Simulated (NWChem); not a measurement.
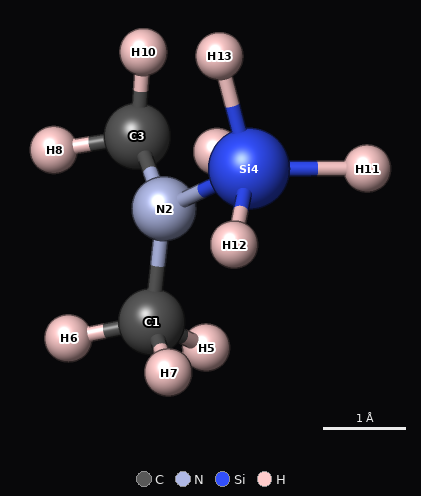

*The structure as given in the input (ball-and-stick view, seen at an oblique angle; atoms are numbered from 1 in the order of the input). Sticks are drawn by distance; a stretched bond gets none, so the picture shows separate pieces.*

Bond lengths as drawn: C–H 1.09 to 1.10 Å, C–N 1.44 Å, H–Si 1.49 to 1.50 Å and N–Si 1.72 Å.

Single-point calculation, with input and output: C2H9NSi (part 1 of 3)

The run: single-point calculation of C2H9NSi. Method and program: CCSD(T)/6-31G*, RHF (NWChem 7.3.0).

A bond length was changed on purpose from its optimised value.

Input file:
```
echo
start a
title "C2H9NSi ccsd(t)"
memory total 2200 mb

geometry noautosym nocenter noautoz
 C       -1.159777       0.950758      -0.121384
 N       -0.370677       0.000658       0.622916
 C        0.950923       0.476058       0.949716
 Si      -0.710777      -1.681142       0.547916
 H       -0.722477       1.191758      -1.102484
 H       -1.253877       1.890758       0.436616
 H       -2.167077       0.562958      -0.289384
 H        0.891023       1.408358       1.525016
 H        1.870100       0.778300      -0.388400
 H        1.480723      -0.257442       1.561716
 H       -0.237677      -2.376042      -0.691084
 H       -2.186077      -1.853042       0.613016
 H       -0.040777      -2.335442       1.702716
end

basis spherical bse
 C library 6-31G*
 N library 6-31G*
 Si library 6-31G*
 H library 6-31G*
end

scf
 thresh 1e-08
 maxiter 80
end

ccsd
 freeze core 8
 maxiter 60
end

task ccsd(t) energy
```

Hardware: 1 thread of AMD EPYC (Zen 3), 32 GiB of memory available, shared host.

Launched with:
```bash
nwchem a.nw > a.out
```

What the program printed:
```
============================== echo of input deck ==============================
echo
start a
title "C2H9NSi ccsd(t)"
memory total 2200 mb

geometry noautosym nocenter noautoz
 C       -1.159777       0.950758      -0.121384
 N       -0.370677       0.000658       0.622916
 C        0.950923       0.476058       0.949716
 Si      -0.710777      -1.681142       0.547916
 H       -0.722477       1.191758      -1.102484
 H       -1.253877       1.890758       0.436616
 H       -2.167077       0.562958      -0.289384
 H        0.891023       1.408358       1.525016
 H        1.870100       0.778300      -0.388400
 H        1.480723      -0.257442       1.561716
 H       -0.237677      -2.376042      -0.691084
 H       -2.186077      -1.853042       0.613016
 H       -0.040777      -2.335442       1.702716
end

basis spherical bse
 C library 6-31G*
 N library 6-31G*
 Si library 6-31G*
 H library 6-31G*
end

scf
 thresh 1e-08
 maxiter 80
end

ccsd
 freeze core 8
 maxiter 60
end

task ccsd(t) energy
================================================================================

             Northwest Computational Chemistry Package (NWChem) 7.3.0
             --------------------------------------------------------

           Job information
           ---------------

    nwchem branch   = 7.3.0
    use scalapack   = T
    input           = a.nw
    prefix          = a.
    data base       = ./a.db
    status          = startup
    nproc           =        1

           Memory information
           ------------------

    heap     =     72089600 doubles =      550.0 Mbytes
    stack    =     72089597 doubles =      550.0 Mbytes
    global   =    144179200 doubles =     1100.0 Mbytes (distinct from heap & stack)
    total    =    288358397 doubles =     2200.0 Mbytes
    verify   = yes
    hardfail = no

           Directory information
           ---------------------

  0 permanent = .
  0 scratch   = .

                                NWChem Input Module
                                -------------------

                                  C2H9NSi ccsd(t)
                                  ---------------

 Scaling coordinates for geometry "geometry" by  1.889725989
 (inverse scale =  0.529177249)

                             Geometry "geometry" -> ""
                             -------------------------

 Output coordinates in angstroms (scale by  1.889725989 to convert to a.u.)

  No.       Tag          Charge          X              Y              Z
 ---- ---------------- ---------- -------------- -------------- --------------
    1 C                    6.0000    -1.15977700     0.95075800    -0.12138400
    2 N                    7.0000    -0.37067700     0.00065800     0.62291600
    3 C                    6.0000     0.95092300     0.47605800     0.94971600
    4 Si                  14.0000    -0.71077700    -1.68114200     0.54791600
    5 H                    1.0000    -0.72247700     1.19175800    -1.10248400
    6 H                    1.0000    -1.25387700     1.89075800     0.43661600
    7 H                    1.0000    -2.16707700     0.56295800    -0.28938400
    8 H                    1.0000     0.89102300     1.40835800     1.52501600
    9 H                    1.0000     1.87010000     0.77830000    -0.38840000
   10 H                    1.0000     1.48072300    -0.25744200     1.56171600
   11 H                    1.0000    -0.23767700    -2.37604200    -0.69108400
   12 H                    1.0000    -2.18607700    -1.85304200     0.61301600
   13 H                    1.0000    -0.04077700    -2.33544200     1.70271600

      Atomic Mass
      -----------

      C                 12.000000
      N                 14.003070
      Si                27.976930
      H                  1.007825

 Effective nuclear repulsion energy (a.u.)     178.8374989068

            Nuclear Dipole moment (a.u.)
            ----------------------------
        X                 Y               Z
 ---------------- ---------------- ----------------
   -30.5471503746   -30.1606352695    38.4917455134

            XYZ format geometry
            -------------------
    13
 geometry
 C                    -1.15977700     0.95075800    -0.12138400
 N                    -0.37067700     0.00065800     0.62291600
 C                     0.95092300     0.47605800     0.94971600
 Si                   -0.71077700    -1.68114200     0.54791600
 H                    -0.72247700     1.19175800    -1.10248400
 H                    -1.25387700     1.89075800     0.43661600
 H                    -2.16707700     0.56295800    -0.28938400
 H                     0.89102300     1.40835800     1.52501600
 H                     1.87010000     0.77830000    -0.38840000
 H                     1.48072300    -0.25744200     1.56171600
 H                    -0.23767700    -2.37604200    -0.69108400
 H                    -2.18607700    -1.85304200     0.61301600
 H                    -0.04077700    -2.33544200     1.70271600

 ==============================================================================
                                internuclear distances
 ------------------------------------------------------------------------------
       center one      |      center two      | atomic units |  angstroms
 ------------------------------------------------------------------------------
    2 N                |   1 C                |     2.72498  |     1.44200
    3 C                |   2 N                |     2.72503  |     1.44202
    4 Si               |   2 N                |     3.24557  |     1.71748
    5 H                |   1 C                |     2.08030  |     1.10085
    6 H                |   1 C                |     2.07338  |     1.09719
    7 H                |   1 C                |     2.06427  |     1.09237
    8 H                |   3 C                |     2.07332  |     1.09715
   10 H                |   3 C                |     2.06426  |     1.09236
   11 H                |   4 Si               |     2.82944  |     1.49727
   12 H                |   4 Si               |     2.80947  |     1.48671
   13 H                |   4 Si               |     2.80964  |     1.48680
 ------------------------------------------------------------------------------
                         number of included internuclear distances:         11
 ==============================================================================

 ==============================================================================
                                 internuclear angles
 ------------------------------------------------------------------------------
        center 1       |       center 2       |       center 3       |  degrees
 ------------------------------------------------------------------------------
    2 N                |   1 C                |   5 H                |   112.76
    2 N                |   1 C                |   6 H                |   110.42
    2 N                |   1 C                |   7 H                |   110.49
    5 H                |   1 C                |   6 H                |   107.44
    5 H                |   1 C                |   7 H                |   107.88
    6 H                |   1 C                |   7 H                |   107.65
    1 C                |   2 N                |   3 C                |   113.66
    1 C                |   2 N                |   4 Si               |   120.95
    3 C                |   2 N                |   4 Si               |   120.94
    2 N                |   3 C                |   8 H                |   110.42
    2 N                |   3 C                |  10 H                |   110.49
    8 H                |   3 C                |  10 H                |   107.66
    2 N                |   4 Si               |  11 H                |   115.34
    2 N                |   4 Si               |  12 H                |   107.93
    2 N                |   4 Si               |  13 H                |   107.93
   11 H                |   4 Si               |  12 H                |   107.22
   11 H                |   4 Si               |  13 H                |   107.22
   12 H                |   4 Si               |  13 H                |   111.24
 ------------------------------------------------------------------------------
                            number of included internuclear angles:         18
 ==============================================================================

                      Basis "ao basis" -> "" (spherical)
                      -----
  [basis functions not shown]

 Summary of "ao basis" -> "" (spherical)
 ------------------------------------------------------------------------------
       Tag                 Description            Shells   Functions and Types
 ---------------- ------------------------------  ------  ---------------------
 C                           6-31G*                  6       14   3s2p1d
 N                           6-31G*                  6       14   3s2p1d
 Si                          6-31G*                  8       18   4s3p1d
 H                           6-31G*                  2        2   2s

                                 NWChem SCF Module
                                 -----------------

                                  C2H9NSi ccsd(t)

  ao basis        = "ao basis"
  functions       =    78
  atoms           =    13
  closed shells   =    21
  open shells     =     0
  charge          =   0.00
  wavefunction    = RHF
  input vectors   = atomic
  output vectors  = ./a.movecs
  use symmetry    = F
  symmetry adapt  = F

 Summary of "ao basis" -> "ao basis" (spherical)
 ------------------------------------------------------------------------------
       Tag                 Description            Shells   Functions and Types
 ---------------- ------------------------------  ------  ---------------------
 C                           6-31G*                  6       14   3s2p1d
 N                           6-31G*                  6       14   3s2p1d
 Si                          6-31G*                  8       18   4s3p1d
 H                           6-31G*                  2        2   2s

 Forming initial guess at       0.0s

      Superposition of Atomic Density Guess
      -------------------------------------

 Sum of atomic energies:        -422.91564680

      Non-variational initial energy
      ------------------------------

 Total energy =    -425.071211
 1-e energy   =    -934.955099
 2-e energy   =     331.046389
 HOMO         =      -0.245654
 LUMO         =       0.041552

 Starting SCF solution at       0.4s

 ----------------------------------------------
         Quadratically convergent ROHF

 Convergence threshold     :          1.000E-08
 Maximum no. of iterations :           80
 Final Fock-matrix accuracy:          1.000E-10
 ----------------------------------------------

              iter       energy          gnorm     gmax       time
             ----- ------------------- --------- --------- --------
                 1     -424.2027570949  7.23D-01  1.35D-01      1.3
                 2     -424.2477827381  2.37D-01  3.48D-02      2.2
                 3     -424.2529649556  1.43D-02  2.89D-03      4.5
                 4     -424.2529940097  1.59D-04  2.62D-05      8.5
                 5     -424.2529940129  7.70D-09  1.47D-09     15.8

       Final RHF  results
       ------------------

         Total SCF energy =   -424.252994012856
      One-electron energy =   -937.937238871568
      Two-electron energy =    334.846745951953
 Nuclear repulsion energy =    178.837498906758

        Time for solution =     15.4s

             Final eigenvalues
             -----------------

              1
    1  -68.7702
    2  -15.5572
    3  -11.3045
    4  -11.2534
    5   -6.1309
    6   -4.2367
    7   -4.2367
    8   -4.2360
    9   -1.2131
   10   -0.9553
   11   -0.8535
   12   -0.7225
   13   -0.6288
   14   -0.6189
   15   -0.6013
   16   -0.5325
   17   -0.5116
   18   -0.4857
   19   -0.4791
   20   -0.4525
   21   -0.3416
   22    0.1477
   23    0.1679
   24    0.1995
   25    0.2127
   26    0.2547
   27    0.2889
   28    0.3094
   29    0.3134
   30    0.3180
   31    0.3383

                       ROHF Final Molecular Orbital Analysis
                       -------------------------------------

 Vector    9  Occ=2.000000D+00  E=-1.213070D+00
              MO Center= -3.0D-01,  1.9D-01,  5.4D-01, r^2= 1.0D+00
   Bfn.  Coefficient  Atom+Function         Bfn.  Coefficient  Atom+Function
  ----- ------------  ---------------      ----- ------------  ---------------
    20      0.393119   2 N  s                16      0.364519   2 N  s
    15     -0.179381   2 N  s                 2      0.165222   1 C  s
    30      0.159603   3 C  s

 Vector   10  Occ=2.000000D+00  E=-9.552991D-01
              MO Center= -3.4D-01,  6.3D-01,  4.0D-01, r^2= 2.5D+00
   Bfn.  Coefficient  Atom+Function         Bfn.  Coefficient  Atom+Function
  ----- ------------  ---------------      ----- ------------  ---------------
     2      0.287258   1 C  s                 6      0.268017   1 C  s
    30     -0.247497   3 C  s                34     -0.218002   3 C  s
    17     -0.172929   2 N  px

 Vector   11  Occ=2.000000D+00  E=-8.534705D-01
              MO Center= -9.9D-02,  3.6D-01,  6.1D-01, r^2= 3.0D+00
   Bfn.  Coefficient  Atom+Function         Bfn.  Coefficient  Atom+Function
  ----- ------------  ---------------      ----- ------------  ---------------
    20      0.267927   2 N  s                34     -0.249919   3 C  s
    30     -0.223480   3 C  s                48      0.219836   4 Si s
     6     -0.199337   1 C  s                16      0.172637   2 N  s
    18     -0.167966   2 N  py                2     -0.164946   1 C  s

 Vector   12  Occ=2.000000D+00  E=-7.225089D-01
              MO Center= -4.5D-01, -7.2D-01,  5.6D-01, r^2= 3.7D+00
   Bfn.  Coefficient  Atom+Function         Bfn.  Coefficient  Atom+Function
  ----- ------------  ---------------      ----- ------------  ---------------
    48      0.378170   4 Si s                18     -0.214976   2 N  py
    44     -0.192477   4 Si s                20     -0.161093   2 N  s
    31      0.158019   3 C  px

 Vector   13  Occ=2.000000D+00  E=-6.288339D-01
              MO Center= -2.0D-01,  5.5D-01,  4.2D-01, r^2= 2.7D+00
   Bfn.  Coefficient  Atom+Function         Bfn.  Coefficient  Atom+Function
  ----- ------------  ---------------      ----- ------------  ---------------
    17     -0.270624   2 N  px                5      0.249729   1 C  pz
    32      0.246886   3 C  py               21     -0.185336   2 N  px
    61     -0.167433   5 H  s                67      0.167411   8 H  s

 Vector   14  Occ=2.000000D+00  E=-6.189092D-01
              MO Center= -4.7D-01, -4.8D-01,  4.7D-01, r^2= 4.3D+00
   Bfn.  Coefficient  Atom+Function         Bfn.  Coefficient  Atom+Function
  ----- ------------  ---------------      ----- ------------  ---------------
    48      0.231792   4 Si s                50     -0.185576   4 Si py
     4      0.181503   1 C  py                3      0.172217   1 C  px
    31     -0.157783   3 C  px

 Vector   15  Occ=2.000000D+00  E=-6.013163D-01
              MO Center= -5.5D-01,  7.0D-01,  3.3D-01, r^2= 2.5D+00
   Bfn.  Coefficient  Atom+Function         Bfn.  Coefficient  Atom+Function
  ----- ------------  ---------------      ----- ------------  ---------------
    19      0.281289   2 N  pz                4      0.241853   1 C  py
    23      0.193937   2 N  pz               63      0.192735   6 H  s
     3     -0.171576   1 C  px                5      0.168336   1 C  pz
    32     -0.151867   3 C  py
```

Time and hardware: the NWChem run behind this (13 atoms in its input) took 2.2 min of wall time on one thread of AMD EPYC 7R43 (Zen 3). The machine was shared with other jobs, which can slow a run.
